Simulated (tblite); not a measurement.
# Run report: C$_{3}$H$_{7}$BO$_{2}$S, geometry relaxation

- system: C$_{3}$H$_{7}$BO$_{2}$S, SMILES OB(O)[C@@H]1CCS1
- method: GFN2-xTB geometry optimisation, gas phase (tblite 0.8.0)

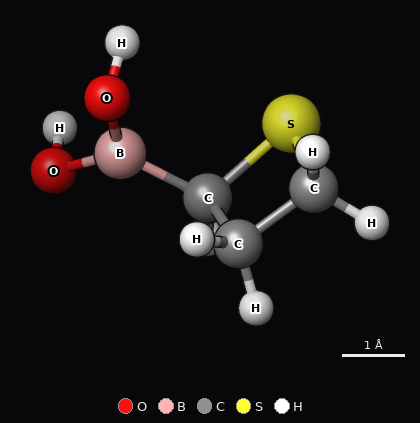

Fig. 1: The starting structure (ball-and-stick view, seen at a tilt). Bond lengths as drawn: B–C 1.60 Å, B–O 1.45 to 1.46 Å, C–C 1.52 to 1.53 Å, C–H 1.11 to 1.12 Å, C–S 1.81 to 1.82 Å and H–O 0.99 Å.

## The input
```
{"job": {"xc": "GFN2-xTB", "basis": "xTB", "kind": "relax"}, "charge": 0, "multiplicity": 1}
O     -1.143200     1.672900     0.761000
B     -1.431700     0.352800     0.204900
O     -2.786000    -0.165500     0.207400
C     -0.236400    -0.549900    -0.358100
C      0.929200    -0.730000     0.623200
C      1.914600    -0.020800    -0.295000
S      0.722500     0.330000    -1.622300
H     -1.233500     2.294100    -0.006300
H     -3.159100     0.126200    -0.666700
H     -0.605500    -1.534100    -0.731900
H      1.192200    -1.800600     0.754100
H      0.803700    -0.200200     1.587600
H      2.723000    -0.694400    -0.634400
H      2.309700     0.918900     0.154200
```

The first line tells a small driver script what to run in tblite; the rest is the geometry in Å.

Machine: 1 CPU thread, shared host.

Launched with:
```bash
OMP_NUM_THREADS=1 python <driver script> task.json out
```

## Log
```
step      E/eV     max force
  0    -615.33302    2.762
  1    -615.65556    1.675
  2    -615.77772    0.731
  3    -615.80057    0.510
  4    -615.83808    0.504
  5    -615.85797    0.510
  6    -615.90637    0.630
  7    -615.94220    0.550
  8    -615.98866    0.572
  9    -616.03656    0.587
 10    -616.09795    0.869
 11    -616.17227    1.295
 12    -616.15603    2.438
 13    -616.34500    0.863
 14    -616.41514    0.639
 15    -616.50282    0.898
 16    -616.54502    0.487
 17    -616.59728    0.506
 18    -616.62820    0.475
 19    -616.65520    0.570
 20    -616.68679    0.529
 21    -616.71525    0.518
 22    -616.73391    0.269
 23    -616.74268    0.213
 24    -616.75151    0.270
 25    -616.76029    0.295
 26    -616.76715    0.196
 27    -616.76994    0.111
 28    -616.77142    0.107
 29    -616.77290    0.131
 30    -616.77500    0.148
 31    -616.77710    0.134
 32    -616.77879    0.091
 33    -616.78010    0.094
 34    -616.78159    0.092
 35    -616.78356    0.125
 36    -616.78570    0.133
 37    -616.78740    0.099
 38    -616.78849    0.076
 39    -616.78927    0.069
 40    -616.79002    0.075
 41    -616.79066    0.076
 42    -616.79109    0.059
 43    -616.79141    0.041
 44    -616.79173    0.043
 45    -616.79207    0.045
 46    -616.79238    0.046
 47    -616.79263    0.056
 48    -616.79287    0.046
 49    -616.79317    0.046
 50    -616.79357    0.059
 51    -616.79408    0.067
 52    -616.79461    0.057
 53    -616.79507    0.069
 54    -616.79544    0.058
 55    -616.79577    0.057
 56    -616.79609    0.055
 57    -616.79643    0.053
 58    -616.79681    0.062
 59    -616.79717    0.052
 60    -616.79743    0.035
 61    -616.79743    0.035
 62    -616.79753    0.030
 63    -616.79773    0.029
 64    -616.79784    0.035
 65    -616.79812    0.050
 66    -616.79834    0.048
 67    -616.79857    0.040
 68    -616.79878    0.056
 69    -616.79907    0.066
 70    -616.79943    0.052
 71    -616.79975    0.046
 72    -616.79997    0.042
 73    -616.80017    0.043
 74    -616.80044    0.047
 75    -616.80081    0.053
 76    -616.80118    0.049
 77    -616.80143    0.040
 78    -616.80162    0.039
 79    -616.80180    0.034
 80    -616.80199    0.035
 81    -616.80215    0.033
 82    -616.80229    0.036
 83    -616.80246    0.034
 84    -616.80270    0.048
 85    -616.80300    0.058
 86    -616.80329    0.048
 87    -616.80350    0.036
 88    -616.80371    0.043
 89    -616.80398    0.043
 90    -616.80435    0.058
 91    -616.80480    0.058
 92    -616.80526    0.055
 93    -616.80568    0.054
 94    -616.80610    0.054
 95    -616.80652    0.043
 96    -616.80691    0.054
 97    -616.80723    0.050
 98    -616.80748    0.042
 99    -616.80767    0.036
100    -616.80782    0.032
101    -616.80795    0.033
102    -616.80806    0.055
103    -616.80814    0.036
104    -616.80820    0.030
105    -616.80827    0.024
106    -616.80831    0.021
107    -616.80843    0.029
108    -616.80854    0.032
109    -616.80866    0.030
110    -616.80873    0.023
111    -616.80880    0.021
112    -616.80888    0.028
113    -616.80897    0.026
114    -616.80905    0.025
115    -616.80909    0.018
116    -616.80912    0.016
117    -616.80914    0.013
118    -616.80915    0.007
119    -616.80916    0.006
120    -616.80916    0.005
121    -616.80917    0.006
122    -616.80917    0.005
123    -616.80918    0.006
124    -616.80918    0.006
125    -616.80919    0.006
126    -616.80919    0.005
127    -616.80920    0.007
128    -616.80920    0.006
129    -616.80921    0.006
130    -616.80921    0.006
131    -616.80922    0.006
132    -616.80923    0.008
133    -616.80923    0.007
134    -616.80924    0.007
135    -616.80925    0.009
136    -616.80926    0.016
137    -616.80929    0.027
138    -616.80934    0.036
139    -616.80941    0.035
140    -616.80948    0.023
141    -616.80955    0.018
142    -616.80960    0.021
143    -616.80965    0.025
144    -616.80969    0.019
145    -616.80973    0.016
146    -616.80975    0.014
147    -616.80977    0.008
148    -616.80977    0.005
149    -616.80978    0.005
150    -616.80978    0.004
```

## Trajectory as extended XYZ (Å, eV, eV/Å), 12 frames, from step=0 to step=150
```
14
Properties=species:S:1:pos:R:3:forces:R:3 step=0 energy=-615.33302
O    -1.1432    1.6729    0.7610   -0.6960  -1.2780  -2.3470
B    -1.4317    0.3528    0.2049   -1.1910   0.9260   0.9600
O    -2.7860   -0.1655    0.2074    1.5050   1.4900  -1.6820
C    -0.2364   -0.5499   -0.3581   -1.6440  -0.9570   0.8030
C     0.9292   -0.7300    0.6232    0.2740  -0.1400  -0.2130
C     1.9146   -0.0208   -0.2950    1.3110   0.3550   0.4960
S     0.7225    0.3300   -1.6223    0.3620   0.0480  -0.1840
H    -1.2335    2.2941   -0.0063    0.1930  -0.6010   1.3680
H    -3.1591    0.1262   -0.6667    0.1700  -0.6020   1.4690
H    -0.6055   -1.5341   -0.7319    0.2130   0.6270   0.0430
H     1.1922   -1.8006    0.7541   -0.2230   0.7010   0.2470
H     0.8037   -0.2002    1.5876   -0.0550  -0.5260  -0.5000
H     2.7230   -0.6944   -0.6344   -0.1880   0.6010   0.0400
H     2.3097    0.9189    0.1542   -0.0310  -0.6450  -0.5010
14
Properties=species:S:1:pos:R:3:forces:R:3 step=13 energy=-616.34500
O    -1.0038    1.6034    0.4349   -0.2580   0.3430  -0.0270
B    -1.4707    0.3934    0.0887    0.2350  -0.3490  -0.3880
O    -2.6914   -0.1326   -0.1441   -0.0450  -0.0080  -0.2750
C    -0.2774   -0.6198   -0.2554    0.7030  -0.3890  -0.3160
C     0.9724   -0.7672    0.6348    0.3120   0.0430   0.1150
C     1.9686   -0.0420   -0.2643    0.3250   0.1710  -0.1490
S     0.7593    0.2552   -1.5846   -0.6640  -0.3270   0.0650
H    -1.4413    2.4476    0.3281   -0.3570  -0.2080   0.1690
H    -3.5189    0.2220   -0.4755    0.3170   0.4520   0.4310
H    -0.5985   -1.5903   -0.6537   -0.0530   0.2950   0.0440
H     1.2892   -1.7997    0.8389   -0.3190   0.2050  -0.1220
H     0.8585   -0.2482    1.5817   -0.0810  -0.0020   0.1630
H     2.7946   -0.6239   -0.6762   -0.0280  -0.1110   0.2480
H     2.3589    0.9015    0.1246   -0.0880  -0.1140   0.0420
14
Properties=species:S:1:pos:R:3:forces:R:3 step=27 energy=-616.76994
O    -1.1125    1.6058    0.4309   -0.0030   0.0390   0.0230
B    -1.4004    0.3634   -0.0152    0.0080   0.0320  -0.0640
O    -2.6540   -0.0508   -0.3118   -0.0150  -0.0100   0.0070
C    -0.2081   -0.6467   -0.3170   -0.0360  -0.0460   0.0090
C     1.0013   -0.7429    0.6302   -0.0780  -0.0050  -0.0190
C     2.0151   -0.0540   -0.2841   -0.0170  -0.0330   0.0400
S     0.8351    0.0615   -1.6795    0.0160  -0.0580   0.0000
H    -1.8386    2.2306    0.4412    0.0390   0.0260   0.1010
H    -3.3620    0.5870   -0.2020   -0.0070  -0.0430  -0.0170
H    -0.5856   -1.6210   -0.6241    0.0050  -0.0250  -0.0400
H     1.2655   -1.7804    0.8423    0.0100   0.0600  -0.0220
H     0.8330   -0.2312    1.5784    0.0680   0.0550  -0.0590
H     2.8794   -0.6544   -0.5594    0.0320   0.0140   0.0570
H     2.3312    0.9325    0.0481   -0.0220  -0.0080  -0.0150
14
Properties=species:S:1:pos:R:3:forces:R:3 step=40 energy=-616.79002
O    -1.0964    1.5935    0.4564    0.0050   0.0080   0.0260
B    -1.3976    0.3792   -0.0526    0.0290  -0.0030   0.0000
O    -2.6509   -0.0448   -0.3358   -0.0160   0.0730  -0.0100
C    -0.2100   -0.6422   -0.3563    0.0030  -0.0290  -0.0060
C     0.9811   -0.7214    0.6160    0.0000   0.0170   0.0110
C     2.0205   -0.0652   -0.2900   -0.0210   0.0140  -0.0400
S     0.8867   -0.0450   -1.7289   -0.0010   0.0000   0.0060
H    -1.8116    2.2172    0.5890    0.0070  -0.0250  -0.0040
H    -3.3765    0.5704   -0.2062    0.0580  -0.0400  -0.0020
H    -0.6047   -1.6197   -0.6307    0.0050  -0.0350  -0.0010
H     1.2335   -1.7527    0.8607    0.0140  -0.0010  -0.0110
H     0.8182   -0.1748    1.5431   -0.0380   0.0290   0.0240
H     2.9212   -0.6454   -0.4827   -0.0370   0.0030   0.0010
H     2.2858    0.9506   -0.0043   -0.0070  -0.0120   0.0070
14
Properties=species:S:1:pos:R:3:forces:R:3 step=54 energy=-616.79544
O    -1.0682    1.5440    0.5130    0.0060  -0.0120  -0.0130
B    -1.3866    0.3632   -0.0639   -0.0030   0.0000   0.0260
O    -2.6431   -0.0129   -0.3923    0.0340   0.0080   0.0070
C    -0.2137   -0.6718   -0.3662    0.0010   0.0130  -0.0160
C     0.9699   -0.7066    0.6159    0.0010  -0.0050   0.0130
C     2.0018   -0.0525   -0.2995   -0.0020   0.0010   0.0240
S     0.8795   -0.0784   -1.7447   -0.0330  -0.0170   0.0070
H    -1.7694    2.1837    0.6397   -0.0090  -0.0070   0.0120
H    -3.3522    0.6061   -0.2150   -0.0390   0.0280  -0.0330
H    -0.6058   -1.6548   -0.6249    0.0360  -0.0190   0.0070
H     1.2505   -1.7218    0.8927   -0.0250  -0.0300  -0.0110
H     0.7758   -0.1374    1.5241    0.0190   0.0110   0.0070
H     2.9064   -0.6308   -0.4743    0.0050   0.0220  -0.0120
H     2.2543    0.9695   -0.0268    0.0090   0.0080  -0.0170
14
Properties=species:S:1:pos:R:3:forces:R:3 step=68 energy=-616.79878
O    -1.0604    1.5236    0.5383    0.0000   0.0100   0.0140
B    -1.3866    0.3549   -0.0583   -0.0040  -0.0020   0.0170
O    -2.6417    0.0049   -0.4165   -0.0060   0.0060  -0.0190
C    -0.2170   -0.6854   -0.3562   -0.0010  -0.0140   0.0540
C     0.9728   -0.7058    0.6196    0.0160   0.0010   0.0090
C     1.9927   -0.0468   -0.3066   -0.0110   0.0060   0.0030
S     0.8595   -0.0907   -1.7449    0.0090  -0.0260   0.0060
H    -1.7569    2.1670    0.6728   -0.0020  -0.0060  -0.0010
H    -3.3449    0.6393   -0.2682    0.0070   0.0000  -0.0140
H    -0.6006   -1.6753   -0.6011    0.0080   0.0020  -0.0140
H     1.2642   -1.7174    0.9015   -0.0300  -0.0100  -0.0300
H     0.7800   -0.1338    1.5268    0.0190   0.0100  -0.0090
H     2.9031   -0.6153   -0.4861   -0.0140   0.0230  -0.0040
H     2.2350    0.9803   -0.0432    0.0100   0.0000  -0.0090
14
Properties=species:S:1:pos:R:3:forces:R:3 step=81 energy=-616.80215
O    -1.0824    1.5242    0.5837   -0.0050  -0.0100   0.0040
B    -1.3872    0.3640   -0.0401    0.0150  -0.0110  -0.0010
O    -2.6257    0.0235   -0.4624    0.0140   0.0190  -0.0090
C    -0.2196   -0.6835   -0.3194   -0.0030  -0.0250  -0.0040
C     0.9919   -0.7141    0.6268    0.0020   0.0140  -0.0010
C     1.9883   -0.0461   -0.3183   -0.0030   0.0020  -0.0030
S     0.8365   -0.1237   -1.7408   -0.0020  -0.0060   0.0290
H    -1.7863    2.1642    0.6944    0.0050   0.0050   0.0070
H    -3.3326    0.6610   -0.3514    0.0010   0.0090   0.0020
H    -0.6159   -1.6716   -0.5476   -0.0140  -0.0270  -0.0140
H     1.2797   -1.7352    0.8776    0.0140   0.0270  -0.0030
H     0.8307   -0.1566    1.5486   -0.0120   0.0060   0.0010
H     2.9087   -0.5958   -0.5033   -0.0070   0.0080  -0.0070
H     2.2131    0.9891   -0.0699   -0.0050  -0.0110   0.0010
14
Properties=species:S:1:pos:R:3:forces:R:3 step=95 energy=-616.80652
O    -1.0840    1.4587    0.6840    0.0190   0.0230   0.0030
B    -1.3789    0.3441   -0.0231   -0.0340   0.0220   0.0040
O    -2.5888    0.0897   -0.5691   -0.0230  -0.0310  -0.0060
C    -0.2297   -0.7271   -0.2753   -0.0350  -0.0010   0.0180
C     1.0050   -0.7137    0.6386   -0.0130  -0.0070   0.0060
C     1.9534   -0.0246   -0.3396    0.0120  -0.0130   0.0020
S     0.7771   -0.1780   -1.7339    0.0120   0.0050  -0.0410
H    -1.7658    2.1285    0.7475    0.0070   0.0010   0.0300
H    -3.2782    0.7492   -0.4757    0.0270   0.0060  -0.0060
H    -0.6297   -1.7210   -0.4698    0.0130  -0.0250  -0.0110
H     1.3346   -1.7218    0.8864    0.0100  -0.0140  -0.0080
H     0.8476   -0.1602    1.5631   -0.0040   0.0360  -0.0030
H     2.8858   -0.5451   -0.5411    0.0380  -0.0080   0.0130
H     2.1509    1.0210   -0.1142   -0.0300   0.0060  -0.0010
14
Properties=species:S:1:pos:R:3:forces:R:3 step=109 energy=-616.80866
O    -1.0723    1.4311    0.7112    0.0010   0.0030   0.0000
B    -1.3787    0.3363   -0.0227    0.0150   0.0010  -0.0150
O    -2.5827    0.1094   -0.5930    0.0070   0.0000  -0.0090
C    -0.2352   -0.7442   -0.2722    0.0170  -0.0010  -0.0090
C     1.0024   -0.7108    0.6390   -0.0020   0.0020   0.0020
C     1.9409   -0.0199   -0.3476   -0.0010  -0.0050   0.0020
S     0.7728   -0.2189   -1.7432   -0.0290  -0.0060   0.0040
H    -1.7443    2.1077    0.7999   -0.0060   0.0010   0.0040
H    -3.2536    0.7898   -0.5199    0.0040  -0.0030   0.0150
H    -0.6315   -1.7425   -0.4543    0.0060   0.0070   0.0130
H     1.3447   -1.7123    0.8983   -0.0060   0.0020  -0.0170
H     0.8435   -0.1434    1.5552   -0.0140  -0.0020   0.0010
H     2.8891   -0.5180   -0.5354    0.0090   0.0040   0.0150
H     2.1042    1.0351   -0.1376    0.0010  -0.0050  -0.0060
14
Properties=species:S:1:pos:R:3:forces:R:3 step=122 energy=-616.80917
O    -1.0718    1.4245    0.7229    0.0010  -0.0010  -0.0030
B    -1.3733    0.3395   -0.0278   -0.0020   0.0010   0.0000
O    -2.5732    0.1221   -0.6098    0.0000   0.0010   0.0030
C    -0.2347   -0.7469   -0.2727   -0.0030   0.0010   0.0030
C     1.0019   -0.7095    0.6383    0.0010   0.0010  -0.0010
C     1.9372   -0.0180   -0.3507   -0.0010   0.0000  -0.0030
S     0.7754   -0.2457   -1.7485    0.0030   0.0000   0.0030
H    -1.7453    2.0989    0.8185    0.0000  -0.0020  -0.0030
H    -3.2456    0.7993   -0.5232    0.0010   0.0020   0.0000
H    -0.6374   -1.7451   -0.4395    0.0000  -0.0010  -0.0010
H     1.3467   -1.7111    0.8925    0.0010   0.0000   0.0000
H     0.8406   -0.1446    1.5556    0.0000  -0.0030   0.0010
H     2.8936   -0.5054   -0.5250    0.0000   0.0050   0.0000
H     2.0852    1.0416   -0.1530   -0.0020  -0.0030   0.0000
14
Properties=species:S:1:pos:R:3:forces:R:3 step=136 energy=-616.80926
O    -1.0674    1.4245    0.7207    0.0020   0.0010  -0.0030
B    -1.3710    0.3387   -0.0281    0.0010  -0.0050   0.0040
O    -2.5724    0.1259   -0.6088    0.0000  -0.0010  -0.0050
C    -0.2356   -0.7518   -0.2707    0.0010   0.0030  -0.0010
C     1.0028   -0.7131    0.6381   -0.0110  -0.0030   0.0050
C     1.9333   -0.0144   -0.3503   -0.0040  -0.0050   0.0110
S     0.7748   -0.2547   -1.7478   -0.0060  -0.0010  -0.0150
H    -1.7420    2.0983    0.8136    0.0060   0.0040   0.0010
H    -3.2393    0.8089   -0.5244   -0.0010  -0.0050   0.0000
H    -0.6403   -1.7498   -0.4349    0.0020   0.0070   0.0020
H     1.3511   -1.7150    0.8873    0.0050   0.0030  -0.0040
H     0.8412   -0.1532    1.5583    0.0020   0.0000   0.0050
H     2.8950   -0.4917   -0.5221    0.0020   0.0020  -0.0020
H     2.0692    1.0468   -0.1534    0.0000   0.0010   0.0010
14
Properties=species:S:1:pos:R:3:forces:R:3 step=150 energy=-616.80978
O    -1.0279    1.4428    0.6785    0.0020   0.0000  -0.0010
B    -1.3590    0.3390   -0.0315   -0.0010  -0.0010   0.0000
O    -2.5732    0.1216   -0.5830   -0.0020   0.0020   0.0000
C    -0.2395   -0.7686   -0.2679    0.0010  -0.0010  -0.0020
C     1.0002   -0.7372    0.6381    0.0020   0.0020   0.0000
C     1.9104    0.0058   -0.3359    0.0000   0.0010  -0.0040
S     0.7748   -0.2779   -1.7449    0.0010  -0.0010   0.0030
H    -1.6901    2.1296    0.7637    0.0000  -0.0010   0.0000
H    -3.2330    0.8121   -0.5044   -0.0030   0.0010  -0.0010
H    -0.6566   -1.7616   -0.4290    0.0010  -0.0020   0.0010
H     1.3690   -1.7408    0.8476   -0.0020  -0.0010  -0.0020
H     0.8372   -0.2128    1.5789    0.0010   0.0010   0.0020
H     2.8957   -0.4239   -0.4996   -0.0010   0.0000   0.0010
H     1.9913    1.0715   -0.1327    0.0010  -0.0010   0.0010
```

## Key numbers

```json
{"quantity": "outcome", "value": "converged"}
{"quantity": "total energy", "value": "−616.8098 eV"}
{"quantity": "wall time", "value": "0.63 s"}
{"quantity": "peak memory", "value": "0.2 GiB"}
```

Hardware used: one thread of Arm Neoverse V2. The machine was shared with other jobs.
